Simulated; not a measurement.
**Geometry relaxation of CH$_{7}$ClSi**

- system: CH$_{7}$ClSi
- method: RKS B3LYP/6-31G*

The input holds or restrains some coordinates. It belongs to a series of runs on one base structure; here: pulled along the bonds that form and break, towards end B. Figures and captions count atoms from 1; the log counts them from 0 in places.

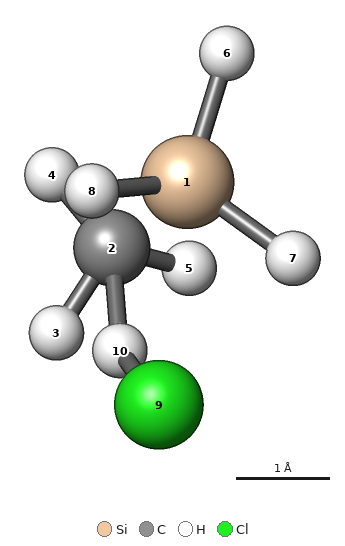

The input geometry (ball-and-stick view, seen at an oblique angle; atoms are numbered from 1 in the order of the input). Bond lengths as drawn: Cl–H 1.56 Å, C–H 1.11 to 1.31 Å and H–Si 1.46 Å.

Input:
```yaml
crystal:
  periodic: [false, false, false]
  atoms:
    - { symbol: Si, position_ang: [0.0, 0.0, 0.0] }
    - { symbol: C, position_ang: [0.0, 0.0, 2.22] }
    - { symbol: H, position_ang: [-0.9996, -0.3092, 2.5905] }
    - { symbol: H, position_ang: [0.7676, -0.7111, 2.5905] }
    - { symbol: H, position_ang: [0.232, 1.0203, 2.5905] }
    - { symbol: H, position_ang: [1.3768, 0.0, -0.4862] }
    - { symbol: H, position_ang: [-0.6877, 1.1914, -0.4862] }
    - { symbol: H, position_ang: [-0.6877, -1.1914, -0.4862] }
    - { symbol: Cl, position_ang: [-2.2677, 0.4188, 0.7662] }
    - { symbol: H, position_ang: [-1.2581, 0.2323, 1.9453] }
basis:
  gaussian: { orbitals: "6-31G*" }
hamiltonian:
  xc: b3lyp
relax:
  f_tol: 0.15
  max_steps: 25
  restrain:
    - { distance: [0, 8], at: 2.13, k: 30.0 }
    - { distance: [9, 1], at: 1.11, k: 30.0 }
    - { distance: [0, 1], at: 3.07, k: 30.0 }
    - { distance: [9, 8], at: 2.57, k: 30.0 }
```

Hardware: 1 thread of Arm Neoverse V2, 24 GiB of memory available, shared host.

Launched with:
```bash
dft run input.yaml --threads 1 --pin off --max-ram 2048MiB --backend cpu --events-out ev --progress --plain --runs-dir out
```

Log:
```
The last accepted step is kept in [file] (removed where the run ends without a failure and the disk answers)
Engine: dft, aarch64-unknown-linux-gnu
Functional definition: B3LYP
  parameter a0 = 0.2
  parameter ax = 0.72
  parameter ac = 0.81
  exchange = (1 - a0 - ax)*slater_x + ax*b88_x + a0*exact_x
  correlation = (1 - ac)*vwn_rpa_c + ac*lyp_c
762 factors; integrals over basis functions are off by at most 6.6e-4 eV
mean field evaluation 1: about -21544.6488 eV, gradient 3.4e1 eV
mean field evaluation 2: about -21543.7198 eV, gradient 3.8e1 eV
mean field evaluation 4: about -21547.5111 eV, gradient 1.4e0 eV
mean field evaluation 8: about -21547.5300 eV, gradient 6.4e-3 eV
mean field -21547.53001844 eV, -791.8571227372 hartree, gradient 1.1e-5 eV, S^2 0.000000; 0 other end points of the search recorded, 0 dependent functions left out
the calculation of the forces begins
reference -21547.53024211 eV, -791.8571309568 hartree; 22, 22 occupied and 45, 45 virtual orbitals, 762 factors
relax step   1: F+E_penalty+E_count = -21547.53001844 eV  Δ(F+E_penalty+E_count) = +0.000e0 eV  max|allowed force component| = 3.825e0 eV/Å  E_restraint = 27.97610302 eV  max|allowed force component, restraints' pulls added| = 2.408e1 eV/Å  Δτ_max = 0.0000 Å  (23 SCF iters, accepted)
  distance Si 0 - Cl 8 = 2.4300 Å
  distance H 9 - C 1 = 1.3085 Å
  distance Si 0 - C 1 = 2.2200 Å
  distance H 9 - Cl 8 = 1.5634 Å
these checks for a lower state are left out or cut short: starts, cluster_reference, orbital_swaps, neighbouring_geometries, increment
762 factors; integrals over basis functions are off by at most 7.3e-4 eV
mean field evaluation 16: about -21546.5823 eV, gradient 8.6e-1 eV
mean field -21546.60018459 eV, -791.8229519735 hartree, gradient 6.6e-6 eV, S^2 0.000000; 0 other end points of the search recorded, 0 dependent functions left out
[... from here on the field's lines of each further geometry are left out, up to the last ...]
relax step   2: F+E_penalty+E_count = -21546.60018459 eV  Δ(F+E_penalty+E_count) = +9.298e-1 eV  max|allowed force component| = 3.761e0 eV/Å  E_restraint = 12.54848549 eV  max|allowed force component, restraints' pulls added| = 1.614e1 eV/Å  Δτ_max = 0.1962 Å  (33 SCF iters, accepted)
relax step   3: F+E_penalty+E_count = -21545.97642321 eV  Δ(F+E_penalty+E_count) = +6.238e-1 eV  max|allowed force component| = 4.647e0 eV/Å  E_restraint = 3.46388191 eV  max|allowed force component, restraints' pulls added| = 7.979e0 eV/Å  Δτ_max = 0.1948 Å  (33 SCF iters, accepted)
relax step   4: F+E_penalty+E_count = -21547.09098997 eV  Δ(F+E_penalty+E_count) = -1.115e0 eV  max|allowed force component| = 4.574e0 eV/Å  E_restraint = 0.34775403 eV  max|allowed force component, restraints' pulls added| = 3.670e0 eV/Å  Δτ_max = 0.1948 Å  (28 SCF iters, accepted)
relax step   5: F+E_penalty+E_count = -21548.81349749 eV  Δ(F+E_penalty+E_count) = -1.723e0 eV  max|allowed force component| = 3.308e0 eV/Å  E_restraint = 0.07599251 eV  max|allowed force component, restraints' pulls added| = 3.307e0 eV/Å  Δτ_max = 0.1950 Å  (28 SCF iters, accepted)
relax step   6: F+E_penalty+E_count = -21550.17666048 eV  Δ(F+E_penalty+E_count) = -1.363e0 eV  max|allowed force component| = 1.868e0 eV/Å  E_restraint = 0.02409579 eV  max|allowed force component, restraints' pulls added| = 2.024e0 eV/Å  Δτ_max = 0.1951 Å  (27 SCF iters, accepted)
relax step   7: F+E_penalty+E_count = -21550.88755731 eV  Δ(F+E_penalty+E_count) = -7.109e-1 eV  max|allowed force component| = 1.587e0 eV/Å  E_restraint = 0.01795294 eV  max|allowed force component, restraints' pulls added| = 1.345e0 eV/Å  Δτ_max = 0.1950 Å  (26 SCF iters, accepted)
relax step   8: F+E_penalty+E_count = -21551.24348655 eV  Δ(F+E_penalty+E_count) = -3.559e-1 eV  max|allowed force component| = 2.334e0 eV/Å  E_restraint = 0.03115226 eV  max|allowed force component, restraints' pulls added| = 2.527e0 eV/Å  Δτ_max = 0.1950 Å  (26 SCF iters, accepted)
relax step   9: F+E_penalty+E_count = -21551.67937816 eV  Δ(F+E_penalty+E_count) = -4.359e-1 eV  max|allowed force component| = 1.408e0 eV/Å  E_restraint = 0.04593399 eV  max|allowed force component, restraints' pulls added| = 6.337e-1 eV/Å  Δτ_max = 0.1944 Å  (25 SCF iters, accepted)
relax step  10: F+E_penalty+E_count = -21551.88973266 eV  Δ(F+E_penalty+E_count) = -2.104e-1 eV  max|allowed force component| = 1.822e0 eV/Å  E_restraint = 0.07102235 eV  max|allowed force component, restraints' pulls added| = 3.286e-1 eV/Å  Δτ_max = 0.1949 Å  (25 SCF iters, accepted)
relax step  11: F+E_penalty+E_count = -21552.03460806 eV  Δ(F+E_penalty+E_count) = -1.449e-1 eV  max|allowed force component| = 1.823e0 eV/Å  E_restraint = 0.07062165 eV  max|allowed force component, restraints' pulls added| = 5.386e-1 eV/Å  Δτ_max = 0.1999 Å  (24 SCF iters, accepted)
relax step  12: F+E_penalty+E_count = -21552.12089224 eV  Δ(F+E_penalty+E_count) = -8.628e-2 eV  max|allowed force component| = 1.593e0 eV/Å  E_restraint = 0.05408482 eV  max|allowed force component, restraints' pulls added| = 9.157e-1 eV/Å  Δτ_max = 0.1950 Å  (24 SCF iters, accepted)
relax step  13: F+E_penalty+E_count = -21552.25370793 eV  Δ(F+E_penalty+E_count) = -1.328e-1 eV  max|allowed force component| = 1.565e0 eV/Å  E_restraint = 0.05394046 eV  max|allowed force component, restraints' pulls added| = 8.524e-1 eV/Å  Δτ_max = 0.1922 Å  (23 SCF iters, accepted)
relax step  14: F+E_penalty+E_count = -21552.34705177 eV  Δ(F+E_penalty+E_count) = -9.334e-2 eV  max|allowed force component| = 1.399e0 eV/Å  E_restraint = 0.03796176 eV  max|allowed force component, restraints' pulls added| = 5.383e-1 eV/Å  Δτ_max = 0.1987 Å  (25 SCF iters, accepted)
relax step  15: F+E_penalty+E_count = -21552.42465644 eV  Δ(F+E_penalty+E_count) = -7.760e-2 eV  max|allowed force component| = 1.128e0 eV/Å  E_restraint = 0.02743800 eV  max|allowed force component, restraints' pulls added| = 3.664e-1 eV/Å  Δτ_max = 0.2000 Å  (24 SCF iters, accepted)
relax step  16: F+E_penalty+E_count = -21552.47933096 eV  Δ(F+E_penalty+E_count) = -5.467e-2 eV  max|allowed force component| = 7.715e-1 eV/Å  E_restraint = 0.01729804 eV  max|allowed force component, restraints' pulls added| = 3.495e-1 eV/Å  Δτ_max = 0.1949 Å  (25 SCF iters, accepted)
the calculation of the forces begins
reference -21552.51381873 eV, -792.0402740197 hartree; 22, 22 occupied and 45, 45 virtual orbitals, 762 factors
relax step  17: F+E_penalty+E_count = -21552.51359187 eV  Δ(F+E_penalty+E_count) = -3.426e-2 eV  max|allowed force component| = 6.531e-1 eV/Å  E_restraint = 0.01478954 eV  max|allowed force component, restraints' pulls added| = 1.260e-1 eV/Å  Δτ_max = 0.2000 Å  (24 SCF iters, accepted)
```

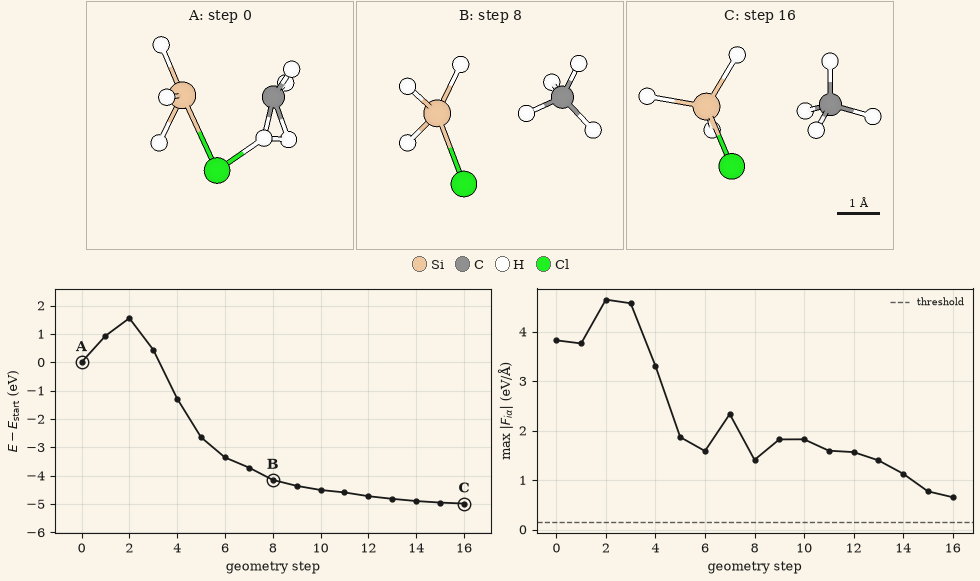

Frames of the restrained relaxation (ball-and-stick view, seen at a tilt) above the curves, on which the letters mark them (the first geometry is step 0 here and step 1 in the log).

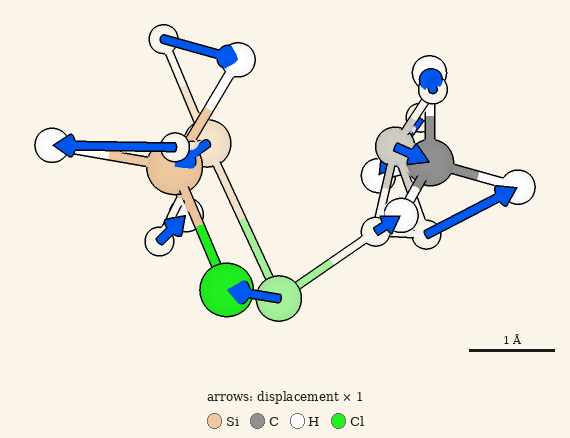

Start (faint) and end (solid) with the displacements as blue arrows, at true length (ball-and-stick view, seen at a tilt). The two geometries are laid on each other by the best rigid fit. After 16 geometry steps the energy has fallen by 4.984 eV. The largest force component goes from 3.8 to 0.65 eV/Å. The largest move after the best rigid fit is that of H7, 1.61 Å. Largest moves by element: H 1.61 Å, Cl 0.79 Å, Si 0.64 Å, C 0.46 Å. Among the contacts that change: Cl9–H10 1.563 → 2.575 Å, H3–H10 0.881 → 1.777 Å, Si1–Cl9 2.430 → 2.115 Å, C2–H10 1.309 → 1.099 Å. Bonds break: Cl9–H10 (1.56 → 2.58 Å). Among the angles that change: H3–C2–H10 41.7° → 108.1°, H6–Si1–Cl9 170.0° → 110.6°, H7–Si1–Cl9 61.6° → 106.1°. (Atoms are counted from 1 in the order of the input.)

```
  distance Si 0 - Cl 8 = 2.1145 Å
  distance H 9 - C 1 = 1.0993 Å
  distance Si 0 - C 1 = 3.0946 Å
  distance H 9 - Cl 8 = 2.5752 Å
762 factors; integrals over basis functions are off by at most 7.5e-4 eV
mean field -21552.51359187 eV, -792.0402656830 hartree, gradient 2.1e-5 eV, S^2 0.000000; 1 other end points of the search recorded, 0 dependent functions left out
the calculation of the forces begins
reference -21552.51381873 eV, -792.0402740197 hartree; 22, 22 occupied and 45, 45 virtual orbitals, 762 factors
Total energy: -21552.51381873 eV, -792.0402740197 hartree
Atom 0 at    -0.446478     0.313975    -0.400823 Å, force    -0.478554     0.069850    -0.653127 eV/Å
Atom 1 at    -0.115793    -0.205744     2.631842 Å, force    -0.118856    -0.034116     0.636596 eV/Å
Atom 2 at    -0.256834    -0.553503     3.661984 Å, force     0.009999     0.012326    -0.038728 eV/Å
Atom 3 at     0.293995    -1.030528     2.045471 Å, force    -0.028546     0.021346     0.013192 eV/Å
Atom 4 at     0.585663     0.632597     2.638250 Å, force    -0.027536    -0.030636     0.007550 eV/Å
Atom 5 at     0.444150     1.199360     0.371724 Å, force    -0.029458     0.005156    -0.006163 eV/Å
Atom 6 at    -0.338371     0.660955    -1.844349 Å, force    -0.021658    -0.014744     0.089061 eV/Å
Atom 7 at    -0.131841    -1.125822    -0.234187 Å, force    -0.015615     0.122515     0.014296 eV/Å
Atom 8 at    -2.466803     0.641532     0.130370 Å, force     0.384259    -0.013780    -0.239330 eV/Å
Atom 9 at    -1.092088     0.118277     2.244118 Å, force     0.325967    -0.137918     0.176653 eV/Å
Dipole moment:     0.387950    -0.068714    -0.018196 e Å
```

Trajectory as extended XYZ (Å, eV, eV/Å), 11 of the 17 frames kept, from step=1 to step=17:
```
10
Properties=species:S:1:pos:R:3:forces:R:3 step=1 energy=-21547.53002
Si    0.0000    0.0000    0.0000    0.0239   0.2771   1.2202
C     0.0000    0.0000    2.2200    3.3767   0.6860  -1.6659
H    -0.9996   -0.3092    2.5905    0.9907  -1.8918   2.6907
H     0.7676   -0.7111    2.5905   -0.7770   0.0835   0.1166
H     0.2320    1.0203    2.5905   -0.0775  -0.5745  -0.0756
H     1.3768    0.0000   -0.4862    0.9221  -0.2049   0.2289
H    -0.6877    1.1914   -0.4862    1.4388   0.6573  -0.7794
H    -0.6877   -1.1914   -0.4862    0.3906  -0.6112  -0.1469
Cl   -2.2677    0.4188    0.7662   -3.8246   0.2777   1.5302
H    -1.2581    0.2323    1.9453   -2.4638   1.3007  -3.1188
10
Properties=species:S:1:pos:R:3:forces:R:3 step=3 energy=-21545.97642
Si   -0.1798    0.0337   -0.2639    1.6309  -0.5060   1.8126
C     0.0335    0.0235    2.5063    0.3581   0.5580  -1.6517
H    -0.9917   -0.3814    2.7284   -0.0473  -2.0537   4.1527
H     0.7738   -0.7402    2.6094   -0.1863  -0.6502  -0.3692
H     0.2466    1.0492    2.6370    0.4739   0.8632   1.3711
H     1.3632   -0.0053   -0.4692   -0.7051  -0.0939   0.5516
H    -0.6709    1.2752   -0.5485    0.6687   2.6482  -1.7174
H    -0.6975   -1.2466   -0.5164   -0.0353  -1.5905  -0.7989
Cl   -2.3934    0.4133    0.3977   -1.8009  -0.4053   1.2965
H    -1.0081    0.2296    2.1635   -0.3568   1.2302  -4.6473
10
Properties=species:S:1:pos:R:3:forces:R:3 step=4 energy=-21547.09099
Si   -0.3024    0.0506   -0.3322    1.0597  -0.1306   0.8340
C     0.0592    0.0331    2.6492   -1.7343  -0.0410  -0.3297
H    -0.9874   -0.3952    2.8953    1.2134  -0.4682   3.6699
H     0.7811   -0.7692    2.5696   -0.2479   0.0885  -0.6854
H     0.2836    1.0824    2.7399    0.5195   0.0291   1.4761
H     1.2900   -0.0100   -0.4250   -1.1443  -0.0050   0.7246
H    -0.6160    1.3853   -0.6533    0.8386   1.5321  -1.3987
H    -0.6950   -1.3072   -0.5714    0.1686  -0.9742  -0.7865
Cl   -2.4461    0.3542    0.2198   -1.0587  -0.3886   1.0692
H    -0.8914    0.2271    2.1526    0.3853   0.3579  -4.5735
10
Properties=species:S:1:pos:R:3:forces:R:3 step=6 energy=-21550.17666
Si   -0.4412    0.0757   -0.3505    0.7401   0.0561  -0.7045
C    -0.0017    0.0209    2.7071   -1.8683   0.2706  -0.9123
H    -0.8671   -0.3667    3.2629    0.7808   0.0690   1.2258
H     0.7545   -0.7447    2.5192    0.0015   0.3603   0.0394
H     0.3107    1.0477    2.9354    0.3135  -0.5565   0.6021
H     1.1352   -0.0037   -0.2664   -1.0143   0.0812   1.0215
H    -0.5138    1.4771   -0.8323    0.3449  -0.1323  -0.7974
H    -0.6662   -1.3569   -0.6867    0.1191   0.1303  -0.6398
Cl   -2.5352    0.3038    0.0984   -0.3516  -0.1119   0.8661
H    -0.6997    0.1979    1.8573    0.9343  -0.1668  -0.7009
10
Properties=species:S:1:pos:R:3:forces:R:3 step=7 energy=-21550.88756
Si   -0.4808    0.0849   -0.3716    0.5531   0.0315  -0.9495
C    -0.0271    0.0257    2.6825   -1.5866  -0.4932   0.4782
H    -0.8152   -0.3621    3.3717    0.8134   0.2424  -0.0159
H     0.7479   -0.7080    2.5123    0.2757  -0.0956  -0.0285
H     0.3298    0.9938    2.9834    0.4236   0.3753   0.3950
H     1.0481    0.0068   -0.0923   -0.9652   0.1159   0.8770
H    -0.4770    1.4613   -0.9601    0.1396  -0.4510  -0.6524
H    -0.6548   -1.3410   -0.7915    0.0976   0.3510  -0.6264
Cl   -2.5613    0.2908    0.1172    0.0739  -0.0271   0.7458
H    -0.6340    0.1989    1.7929    0.1748  -0.0491  -0.2233
10
Properties=species:S:1:pos:R:3:forces:R:3 step=9 energy=-21551.67938
Si   -0.5205    0.0904   -0.3893   -0.0053   0.0260  -1.4081
C    -0.0376    0.0184    2.6858   -0.0714   0.0927   0.8973
H    -0.7416   -0.3587    3.4364    0.1066   0.0020  -0.0198
H     0.7595   -0.7045    2.5076   -0.0112  -0.0237  -0.0288
H     0.3834    0.9679    3.0319    0.0671  -0.0512   0.0035
H     0.8476    0.0477    0.2386   -0.6337   0.0976   0.2908
H    -0.4403    1.3398   -1.1956    0.0966  -0.3154  -0.3100
H    -0.6164   -1.2558   -1.0173    0.1167   0.2336  -0.2956
Cl   -2.5703    0.2909    0.1712    0.4870  -0.0184   0.4879
H    -0.5882    0.2151    1.7751   -0.1523  -0.0432   0.3828
10
Properties=species:S:1:pos:R:3:forces:R:3 step=11 energy=-21552.03461
Si   -0.5303    0.1030   -0.3997   -0.2332   0.1804  -1.8235
C    -0.0453    0.0032    2.6940   -0.1002  -0.0244   1.1397
H    -0.5766   -0.3446    3.5987    0.1926   0.0381  -0.2829
H     0.6264   -0.7827    2.3225   -0.2389   0.1328   0.1353
H     0.5427    0.8899    2.9698   -0.0029  -0.1293  -0.1270
H     0.6503    0.2129    0.4742   -0.2673   0.0799  -0.0247
H    -0.3708    1.2034   -1.3955   -0.0377  -0.1359   0.0442
H    -0.4611   -1.2101   -1.0964    0.0083   0.0350   0.1289
Cl   -2.5802    0.2817    0.1340    0.6792  -0.0290   0.2278
H    -0.7794    0.2945    1.9429    0.0001  -0.1477   0.5823
10
Properties=species:S:1:pos:R:3:forces:R:3 step=12 energy=-21552.12089
Si   -0.5005    0.1292   -0.4091   -0.5811  -0.0310  -1.5931
C    -0.0564   -0.0120    2.6855   -0.5509  -0.0435   1.0424
H    -0.4676   -0.3455    3.6684    0.3665   0.0669  -0.5543
H     0.5190   -0.8280    2.2058   -0.4386   0.3227   0.3797
H     0.6131    0.8458    2.8753   -0.1986  -0.2464  -0.1886
H     0.5954    0.3183    0.5320   -0.0389   0.1879   0.0518
H    -0.3436    1.1707   -1.4493    0.0214   0.0018  -0.1110
H    -0.3973   -1.2222   -1.0176    0.0904   0.0255   0.0905
Cl   -2.5607    0.2780    0.0837    0.6119   0.0410   0.2063
H    -0.9257    0.3168    2.0698    0.7180  -0.3248   0.6763
10
Properties=species:S:1:pos:R:3:forces:R:3 step=14 energy=-21552.34705
Si   -0.4643    0.2009   -0.4227   -0.3689  -0.0535  -1.0809
C    -0.1094   -0.0832    2.6603    0.1816   0.1041   1.3985
H    -0.2943   -0.3573    3.7235    0.1200   0.0022  -0.5383
H     0.2925   -0.9536    2.1244   -0.1823   0.1273   0.1465
H     0.6423    0.7304    2.6542   -0.3604  -0.3444  -0.0301
H     0.5264    0.6646    0.5570   -0.1409   0.1383  -0.1367
H    -0.3194    1.0522   -1.6378   -0.0548  -0.1312   0.0494
H    -0.2351   -1.2335   -0.7822   -0.0066   0.2422   0.1571
Cl   -2.5031    0.3626    0.1254    0.5040   0.0527  -0.0992
H    -1.0601    0.2679    2.2422    0.3082  -0.1377   0.1336
10
Properties=species:S:1:pos:R:3:forces:R:3 step=15 energy=-21552.42466
Si   -0.4592    0.2389   -0.4163   -0.4141  -0.0281  -0.9245
C    -0.1087   -0.1228    2.6509    0.1057   0.0482   1.1283
H    -0.2769   -0.4202    3.7041    0.0746  -0.0094  -0.3664
H     0.2884   -0.9819    2.0969   -0.1202   0.0934   0.0787
H     0.6329    0.6937    2.6467   -0.2732  -0.2518  -0.0195
H     0.4847    0.8578    0.5262   -0.1028   0.0916  -0.1246
H    -0.3189    0.9314   -1.7300   -0.0452  -0.1088   0.0963
H    -0.2043   -1.2214   -0.6039    0.0059   0.2381   0.1453
Cl   -2.4943    0.4530    0.1232    0.4558   0.0437  -0.1594
H    -1.0681    0.2228    2.2465    0.3134  -0.1168   0.1459
10
Properties=species:S:1:pos:R:3:forces:R:3 step=17 energy=-21552.51359
Si   -0.4465    0.3140   -0.4008   -0.4786   0.0698  -0.6531
C    -0.1158   -0.2057    2.6318   -0.1189  -0.0341   0.6366
H    -0.2568   -0.5535    3.6620    0.0100   0.0123  -0.0387
H     0.2940   -1.0305    2.0455   -0.0285   0.0213   0.0132
H     0.5857    0.6326    2.6383   -0.0275  -0.0306   0.0076
H     0.4441    1.1994    0.3717   -0.0295   0.0052  -0.0062
H    -0.3384    0.6610   -1.8443   -0.0217  -0.0147   0.0891
H    -0.1318   -1.1258   -0.2342   -0.0156   0.1225   0.0143
Cl   -2.4668    0.6415    0.1304    0.3843  -0.0138  -0.2393
H    -1.0921    0.1183    2.2441    0.3260  -0.1379   0.1767
```

Results in brief:

```csv
quantity,value
outcome,converged under the restraints of the input
total energy,−21552.5138 eV
mean-field energy,−21552.5138 eV
"largest force (length of the vector) at the end, held atoms and coordinates included",0.813 eV/Å
wall time,47 s
peak memory,0.14 GiB
```
